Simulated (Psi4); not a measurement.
## Excited-state calculation of BH₅S

The run: excited-state calculation of BH₅S (B(H2S)H3). Method and program: TDDFT (SVWN-RPA)/3-21G, RKS (Psi4 1.11).

The geometry was optimised with SVWN-RPA/3-21G.

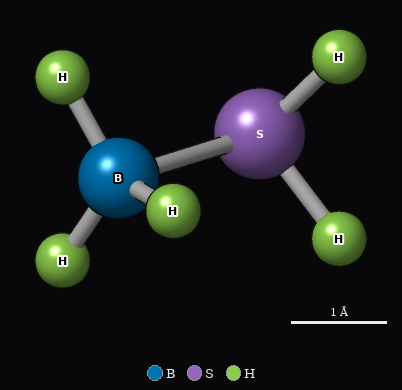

The input geometry (ball-and-stick view, seen at a tilt). Bond lengths as drawn: B–H 1.21 Å, B–S 2.06 Å and H–S 1.39 Å.

## Input file (bh5s.in)
```python
memory 1600 mb

molecule mol {
  0 1
  B      0.128300    -0.218106    -0.833506
  S      0.132811    -0.229374     1.222120
  H      0.551543     1.060917     1.523240
  H     -1.196846     0.041287     1.521480
  H      1.319182    -0.235149    -1.058737
  H     -0.460641     0.792315    -1.141654
  H     -0.442960    -1.262785    -1.060500
  units angstrom
}

set {
  basis 3-21G
  reference rks
  save_jk true
}

from psi4.driver.procrouting.response.scf_response import tdscf_excitations
energy_value, wavefunction = energy('svwn', return_wfn=True)
states = tdscf_excitations(wavefunction, states=6, tda=False)
```

Machine: 1 thread of Intel Xeon (Emerald Rapids), 12 GiB of memory available, shared host.

Command:
```bash
psi4 bh5s.in bh5s.out -n 1
```

## Log
```
Psi4 1.11 release

   => Loading Basis Set <=

    Name: 3-21G
    Role: ORBITAL
    Keyword: BASIS

         ---------------------------------------------------------
                                   SCF
                              RKS Reference
                        1 Threads,   1525 MiB Core
         ---------------------------------------------------------

  ==> Geometry <==

    Molecular point group: c1
    Full point group: C1

    Geometry (in Angstrom), charge = 0, multiplicity = 1:

       Center              X                  Y                   Z               Mass
    ------------   -----------------  -----------------  -----------------  -----------------
         B            0.015281250742    -0.023708424207    -1.451565411236    11.009305360000
         S            0.019792250742    -0.034976424207     0.604060588764    31.972071174400
         H            0.438524250742     1.255314575793     0.905180588764     1.007825032230
         H           -1.309864749258     0.235684575793     0.903420588764     1.007825032230
         H            1.206163250742    -0.040751424207    -1.676796411236     1.007825032230
         H           -0.573659749258     0.986712575793    -1.759713411236     1.007825032230
         H           -0.555978749258    -1.068387424207    -1.678559411236     1.007825032230

  Running in c1 symmetry.

  Rotational constants: A =      2.15481  B =      0.34393  C =      0.34046 [cm^-1]
  Rotational constants: A =  64599.69404  B =  10310.75111  C =  10206.82465 [MHz]
  Nuclear repulsion =   53.125527438641861

  Charge       = 0
  Multiplicity = 1
  Electrons    = 26
  Nalpha       = 13
  Nbeta        = 13

  ==> Algorithm <==

  SCF Algorithm Type is DF.
  DIIS enabled.
  MOM disabled.
  Fractional occupation disabled.
  Guess Type is SAD.
  Energy threshold   = 1.00e-06
  Density threshold  = 1.00e-06
  Integral threshold = 1.00e-12

  ==> Primary Basis <==

  Basis Set: 3-21G
    Blend: 3-21G
    Number of shells: 22
    Number of basis functions: 32
    Number of Cartesian functions: 32
    Spherical Harmonics?: false
    Max angular momentum: 1

  ==> DFT Potential <==

   => LibXC <=

    Version 7.1.2

   => Composite Functional: SVWN <=

    Slater exchange
    Vosko, Wilk & Nusair (VWN5_RPA)

    Deriv               =              1
    GGA                 =          FALSE
    Meta                =          FALSE

    Exchange Hybrid     =          FALSE
    MP2 Hybrid          =          FALSE

   => Exchange Functionals <=

    1.0000         XC_LDA_X

   => Correlation Functionals <=

    1.0000   XC_LDA_C_VWN_RPA

   => LibXC Density Thresholds  <==

    XC_LDA_C_VWN_RPA:  1.00E-15
    XC_LDA_X:  1.00E-15

   => Molecular Quadrature <=

    Radial Scheme          =       TREUTLER
    Pruning Scheme         =           NONE
    Nuclear Scheme         =       TREUTLER

    Blocking Scheme        =         OCTREE
    BS radius alpha        =              1
    Pruning alpha          =              1
    Radial Points          =             75
    Spherical Points       =            302
    Total Points           =         151060
    Total Blocks           =           1211
    Max Points             =            256
    Max Functions          =             32
    Weights Tolerance      =       1.00E-15

   => Loading Basis Set <=

    Name: (3-21G AUX)
    Role: JKFIT
    Keyword: DF_BASIS_SCF

  ==> Integral Setup <==

  DFHelper Memory: AOs need 0.004 GiB; user supplied 1.088 GiB.
  SCF_SUBTYPE=INCORE selected. In-core MEM_DF algorithm will be used.
  Using in-core AOs.

  ==> MemDFJK: Density-Fitted J/K Matrices <==

    J tasked:                   Yes
    K tasked:                    No
    wK tasked:                   No
    Memory [MiB]:              1113
    Algorithm:                 Core
    Schwarz Cutoff:           1E-12
    Mask sparsity (%):       0.1953
    Fitting Condition:        1E-10

   => Auxiliary Basis Set <=

  Basis Set: (3-21G AUX)
    Blend: DEF2-UNIVERSAL-JKFIT
    Number of shells: 93
    Number of basis functions: 344
    Number of Cartesian functions: 344
    Spherical Harmonics?: false
    Max angular momentum: 4

  Cached 100.0% of DFT collocation blocks in 0.030 [GiB].

  Minimum eigenvalue in the overlap matrix is 1.2314209090E-02.
  Reciprocal condition number of the overlap matrix is 3.1236503403E-03.
    Using symmetric orthogonalization.

  ==> Pre-Iterations <==

  SCF Guess: Superposition of Atomic Densities via on-the-fly atomic UHF (no occupation information).

   -------------------------
    Irrep   Nso     Nmo
   -------------------------
     A         32      32
   -------------------------
    Total      32      32
   -------------------------

  ==> Iterations <==

                           Total Energy        Delta E     RMS |[F,P]|

   @DF-RKS iter SAD:  -422.35572168528876   -4.22356e+02   0.00000e+00
   @DF-RKS iter   1:  -422.47559918057914   -1.19877e-01   1.61510e-02 DIIS/ADIIS
   @DF-RKS iter   2:  -422.35697566655676    1.18624e-01   1.84236e-02 DIIS/ADIIS
   @DF-RKS iter   3:  -422.66961224811928   -3.12637e-01   1.20863e-03 DIIS/ADIIS
   @DF-RKS iter   4:  -422.67102950261000   -1.41725e-03   4.57668e-04 DIIS/ADIIS
   @DF-RKS iter   5:  -422.67125479966552   -2.25297e-04   2.63743e-05 DIIS
   @DF-RKS iter   6:  -422.67125547787390   -6.78208e-07   6.45865e-06 DIIS
   @DF-RKS iter   7:  -422.67125550518023   -2.73063e-08   3.37001e-06 DIIS
   @DF-RKS iter   8:  -422.67125551247238   -7.29216e-09   4.90403e-07 DIIS
  Energy and wave function converged.

  ==> Post-Iterations <==

   Electrons on quadrature grid:
      Ntotal   =   25.9999865031 ; deviation = -1.350e-05

    Orbital Energies [Eh]
    ---------------------

    Doubly Occupied:

       1A    -87.180081     2A     -7.675152     3A     -6.344134
       4A     -5.740179     5A     -5.736945     6A     -5.728988
       7A     -0.776101     8A     -0.481042     9A     -0.477490
      10A     -0.383162    11A     -0.313861    12A     -0.275798
      13A     -0.269862

    Virtual:

      14A     -0.064010    15A     -0.050183    16A      0.013851
      17A      0.146760    18A      0.158703    19A      0.189709
      20A      0.371225    21A      0.377727    22A      0.397342
      23A      0.417884    24A      0.419981    25A      0.434273
      26A      0.601661    27A      0.743089    28A      0.859241
      29A      0.982720    30A      1.111157    31A      1.116185
      32A      1.162267

    Final Occupation by Irrep:
              A
    DOCC [    13 ]
    NA   [    13 ]
    NB   [    13 ]

  @DF-RKS Final Energy:  -422.67125551247238

   => Energetics <=

    Nuclear Repulsion Energy =             53.1255274386418606
    One-Electron Energy =                -688.1244265400330278
    Two-Electron Energy =                 242.5627879156120628
    DFT Exchange-Correlation Energy =     -30.2351443266932058
    Empirical Dispersion Energy =           0.0000000000000000
    VV10 Nonlocal Energy =                  0.0000000000000000
    Total Energy =                       -422.6712555124723849

Computation Completed

Properties will be evaluated at   0.000000,   0.000000,   0.000000 [a0]

Properties computed using the SCF density matrix

 Multipole Moments:

 ------------------------------------------------------------------------------------
     Multipole            Electronic (a.u.)      Nuclear  (a.u.)        Total (a.u.)
 ------------------------------------------------------------------------------------

 L = 1.  Multiply by 2.5417464519 to convert [e a0] to [Debye]
 Dipole X            :          0.3777750           -0.7591663           -0.3813913
 Dipole Y            :         -0.6532399            1.3046820            0.6514420
 Dipole Z            :          3.1769914           -1.6994793            1.4775121
 Magnitude           :                                                    1.6591800

 ------------------------------------------------------------------------------------

	total time  =          1 seconds =       0.02 minutes

******************************************************************************************
**********                               WARNING                                **********
**********       The names of excited state variables changed between 1.5       **********
**********     and 1.6. For a quick solution, remove the symmetry specifier     **********
**********   from the variable name. For full details, see 'Notes on Psivars'   **********
**********                        in the documentation.                         **********
******************************************************************************************

         ---------------------------------------------------------
                         TDSCF excitation energies
         ---------------------------------------------------------

  ==> Options <==

     Residual threshold  : 1.0000e-04
     Initial guess       : denominators
     Reference           : RHF
     Solver type         : RPA (Hamiltonian)

  ==> Requested Excitations <==

      6 singlet states with A symmetry

  ==> Seeking the lowest 6 singlet states with A symmetry

                        Generalized Hamiltonian Solver

  ==> Options <==

    Max number of iterations        = 60
    Eigenvector tolerance           = 1.0000e-04
    Max number of expansion vectors = 1200

  => Iterations <=
                              Max[D[value]]     Max[|R|]   # vectors
  HamiltonianSolver iter   1:   2.78837e-01  5.55805e-02     24
  HamiltonianSolver iter   2:   1.55067e-03  1.72908e-02     30
  HamiltonianSolver iter   3:   6.89396e-05  4.10587e-03     42
  HamiltonianSolver iter   4:   2.12151e-06  1.39613e-03     54
  HamiltonianSolver iter   5:   1.02452e-07  5.32849e-04     66
  HamiltonianSolver iter   6:   1.04580e-08  9.75245e-05     70      Converged

******************************************************************************************
**********                               WARNING                                **********
**********  Length-gauge rotatory strengths are **NOT** gauge-origin invariant  **********
******************************************************************************************

                                    Excitation Energy         Total Energy        Oscillator Strength             Rotatory Strength
     #   Sym: GS->ES (Trans)        au              eV              au          au (length)    au (velocity)    au (length)    au (velocity)
    ---- -------------------- --------------- --------------- --------------- --------------- --------------- --------------- ---------------
     1        A->A (1 A)       0.21007         5.71634        -422.46118       0.0056          0.0056         -0.0000         -0.0000
     2        A->A (1 A)       0.21733         5.91384        -422.45393       0.0109          0.0029          0.0000          0.0000
     3        A->A (1 A)       0.22697         6.17618        -422.44429       0.0516          0.0277          0.0000         -0.0000
     4        A->A (1 A)       0.22842         6.21551        -422.44284       0.0050          0.0008         -0.0000          0.0000
     5        A->A (1 A)       0.25747         7.00608        -422.41379       0.0002          0.0012         -0.0000         -0.0000
     6        A->A (1 A)       0.27723         7.54371        -422.39403       0.0118          0.0104          0.0000          0.0000

Contributing excitations and de-excitations
Only contributions with abs(coeff) > 1.00e-01 will be printed:

Excited State    1 (1 A):   0.21007 au   216.89 nm f = 0.0056
  Sums of squares: Xssq =  1.000695e+00; Yssq =  6.950691e-04; Xssq - Yssq =  1.000000e+00
     12a  ->  15a    -0.121460 ( 1.475%)
     13a  ->  14a    -0.987575 (97.530%)

Excited State    2 (1 A):   0.21733 au   209.65 nm f = 0.0109
  Sums of squares: Xssq =  1.000508e+00; Yssq =  5.077900e-04; Xssq - Yssq =  1.000000e+00
     12a  ->  14a    -0.850966 (72.414%)
     13a  ->  15a    -0.517243 (26.754%)

Excited State    3 (1 A):   0.22697 au   200.75 nm f = 0.0516
  Sums of squares: Xssq =  1.001542e+00; Yssq =  1.541550e-03; Xssq - Yssq =  1.000000e+00
     11a  ->  16a    -0.102817 ( 1.057%)
     12a  ->  14a    -0.508853 (25.893%)
     13a  ->  15a     0.850330 (72.306%)

Excited State    4 (1 A):   0.22842 au   199.48 nm f = 0.0050
  Sums of squares: Xssq =  1.000435e+00; Yssq =  4.352017e-04; Xssq - Yssq =  1.000000e+00
     12a  ->  15a    -0.990638 (98.136%)
     13a  ->  14a     0.117066 ( 1.370%)

Excited State    5 (1 A):   0.25747 au   176.97 nm f = 0.0002
  Sums of squares: Xssq =  1.000467e+00; Yssq =  4.671150e-04; Xssq - Yssq =  1.000000e+00
     11a  ->  14a    -0.995812 (99.164%)

Excited State    6 (1 A):   0.27723 au   164.35 nm f = 0.0118
  Sums of squares: Xssq =  1.001252e+00; Yssq =  1.251870e-03; Xssq - Yssq =  1.000000e+00
     11a  ->  15a    -0.992254 (98.457%)

******************************************************************************************
**********                               WARNING                                **********
**********       The names of excited state variables changed between 1.5       **********
**********     and 1.6. For a quick solution, remove the symmetry specifier     **********
**********   from the variable name. For full details, see 'Notes on Psivars'   **********
**********                        in the documentation.                         **********
******************************************************************************************

    Psi4 run time: 0:00:04.48
```

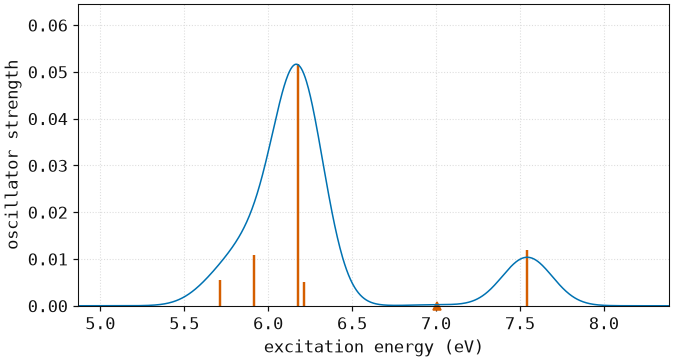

Computed excitations as sticks (degenerate states added up, dark ones marked on the axis), with a Gaussian envelope of 0.35 eV full width at half maximum, scaled to the tallest. Of the 6 states the lowest lies at 5.72 eV (f = 0.006); the strongest line is at 6.18 eV, or 201 nm (f = 0.052).

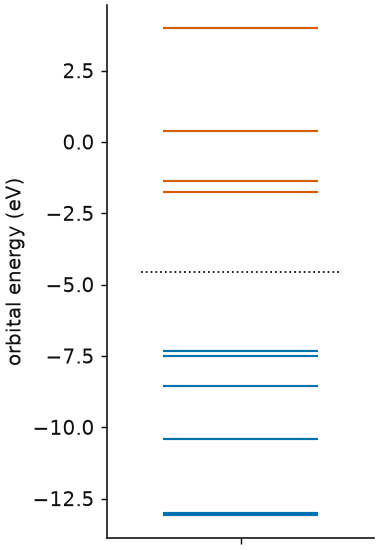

Orbital energies near the frontier; the dotted line parts filled from empty levels, and levels within 0.02 eV of each other stand side by side. Highest filled −7.34 eV, lowest empty −1.74 eV, 5.60 eV apart.

## Key numbers

```tsv
quantity	value
outcome	converged
total energy	−422.671256 hartree
basis functions	32
HOMO	−7.34 eV
LUMO	−1.74 eV
dipole moment	4.22 D
lowest excitation	5.72 eV
wall time	5.7 s
peak memory	0.24 GiB
```
